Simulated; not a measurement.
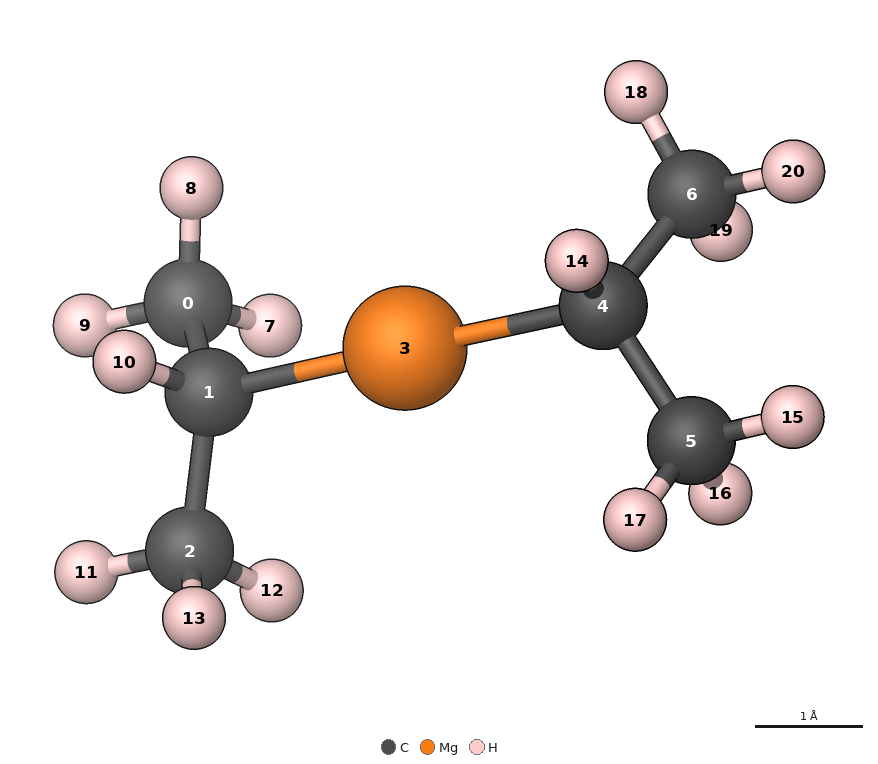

Starting geometry of the run. Atoms are numbered from 0, in the order of the input.

Input file:

```yaml
crystal:
  periodic: [false, false, false]
  atoms:
    - {symbol: C, position_ang: [2.070951, -2.075940, -0.541385]}
    - {symbol: C, position_ang: [1.492286, -0.887155, -1.306393]}
    - {symbol: C, position_ang: [0.734181, -1.370621, -2.541277]}
    - {symbol: Mg, position_ang: [0.326322, 0.389329, -0.077424]}
    - {symbol: C, position_ang: [-0.867430, 1.633891, 1.157596]}
    - {symbol: C, position_ang: [-2.267536, 1.859582, 0.590059]}
    - {symbol: C, position_ang: [-0.954620, 1.128280, 2.596367]}
    - {symbol: H, position_ang: [1.285775, -2.725196, -0.136621]}
    - {symbol: H, position_ang: [2.699297, -1.770510, 0.301606]}
    - {symbol: H, position_ang: [2.692876, -2.713900, -1.187985]}
    - {symbol: H, position_ang: [2.338326, -0.278235, -1.657160]}
    - {symbol: H, position_ang: [1.361160, -2.011120, -3.180435]}
    - {symbol: H, position_ang: [-0.143575, -1.971097, -2.275123]}
    - {symbol: H, position_ang: [0.379414, -0.546551, -3.168808]}
    - {symbol: H, position_ang: [-0.360980, 2.609868, 1.181898]}
    - {symbol: H, position_ang: [-2.864772, 2.527137, 1.230022]}
    - {symbol: H, position_ang: [-2.834383, 0.924485, 0.511691]}
    - {symbol: H, position_ang: [-2.251436, 2.308285, -0.408518]}
    - {symbol: H, position_ang: [0.026942, 1.038997, 3.073126]}
    - {symbol: H, position_ang: [-1.430720, 0.142625, 2.656945]}
    - {symbol: H, position_ang: [-1.556579, 1.798644, 3.228918]}
basis:
  gaussian: {orbitals: "6-31G*"}
hamiltonian: {xc: {name: r2SCAN}}
md: {timestep: 0.5 fs, n_steps: 30, ensemble: nve, temperature: 1000, initial_velocities: maxwell_boltzmann, seed: 355}
```

Command:

```sh
dft run in.yaml --threads 2 --pin off --events-out ev --progress --plain --max-ram 31744MiB --backend cpu
```

What the program printed (its end):

```
mean field -11887.12532392 eV, -436.8437982712 hartree, gradient 1.4e-5 eV, S^2 0.000000; 1 other end points of the search recorded, 0 dependent functions left out
the calculation of the forces begins
reference -11887.12534046 eV, -436.8437988790 hartree; 31, 31 occupied and 106, 106 virtual orbitals, 1832 factors
md step    30: t =    15.00 fs  T =   415.9 K  F+E_penalty+E_count = -11887.12532392 eV  E_kin = 1.021387 eV  conserved = -11886.10393679 eV  (50 SCF iters)
Total energy: -11887.12534046 eV, -436.8437988790 hartree
Atom 0 at     2.145867    -2.096122    -0.481959 Å, force    -1.271204     0.519911     1.037710 eV/Å
Atom 1 at     1.497513    -0.891954    -1.216212 Å, force     1.713361     1.716145    -2.204311 eV/Å
Atom 2 at     0.617373    -1.345284    -2.495365 Å, force     2.454409     2.628127    -0.225353 eV/Å
Atom 3 at     0.378562     0.423892    -0.087593 Å, force    -0.232111     0.268367     0.113647 eV/Å
Atom 4 at    -0.879014     1.661216     1.073659 Å, force    -0.946551    -3.240736    -0.168362 eV/Å
Atom 5 at    -2.327588     1.882984     0.625349 Å, force    -0.407440    -0.959121    -0.030134 eV/Å
Atom 6 at    -0.939645     1.011017     2.483471 Å, force     1.413040    -0.062739    -0.121927 eV/Å
Atom 7 at     1.297230    -2.632907     0.060530 Å, force     0.938561     0.232497    -0.591375 eV/Å
Atom 8 at     2.898759    -1.857526     0.341183 Å, force    -0.652269    -0.085075    -1.238358 eV/Å
Atom 9 at     2.531330    -2.772320    -1.233771 Å, force     0.642499    -0.625490    -0.026562 eV/Å
Atom 10 at     2.370150    -0.112122    -1.758871 Å, force    -1.770003    -2.254676     1.543023 eV/Å
Atom 11 at     1.167879    -2.104079    -3.085006 Å, force    -0.762768    -0.390046     0.335651 eV/Å
Atom 12 at    -0.397236    -1.493811    -2.221459 Å, force    -1.104464    -1.238484     0.049660 eV/Å
Atom 13 at     0.562075    -0.456674    -3.227609 Å, force     0.111063    -0.936059     0.994717 eV/Å
Atom 14 at    -0.385550     2.562547     1.152693 Å, force     1.129666     2.534787     0.227578 eV/Å
Atom 15 at    -2.700686     2.728850     1.256528 Å, force    -0.645628    -0.606328    -0.522870 eV/Å
Atom 16 at    -2.949383     0.895483     0.759893 Å, force     0.864726     1.889342     0.051383 eV/Å
Atom 17 at    -2.415528     2.120308    -0.455492 Å, force    -0.065458     0.284994     0.453152 eV/Å
Atom 18 at     0.056405     0.549267     2.826200 Å, force    -0.772149     1.369166     0.041669 eV/Å
Atom 19 at    -1.485941     0.063893     2.401926 Å, force    -0.948649     0.385804     0.379999 eV/Å
Atom 20 at    -1.355742     1.797745     3.193154 Å, force     0.311368    -1.430387    -0.098936 eV/Å
Dipole moment:     0.066450     0.066514    -0.008728 e Å
```

The calculation finished and met its thresholds.

The calculation behind this (21 atoms in its input) took 3 min on 2 threads of AMD EPYC 7R13. The host was shared, and the program was a development build.
